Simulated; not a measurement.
# Layer-resolved density of states of 12 layers of NaH(110)

The density of states of 12 layers of NaH(110), projected onto the atoms of each layer (PBEsol, 8 × 6 k-points in the plane). Symbols along the top name the layers, the dashed line is the valence edge. The brightest or darkest 1 % of values share one colour.

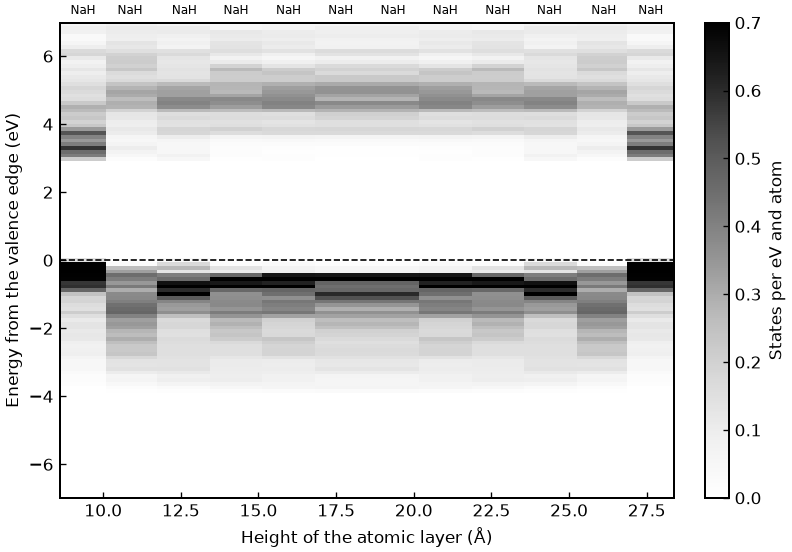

On this mesh of k-points the gap is 2.88 eV, and no layer has states in it.

Values given without a source come from calculations.

The run (SCF and DOS, PBEsol, NaH, 24 atoms, k-mesh 8×6×1, cutoff 420 eV) took 21 s on 4 threads of Intel Xeon Platinum 8488C (Sapphire Rapids), shared host.
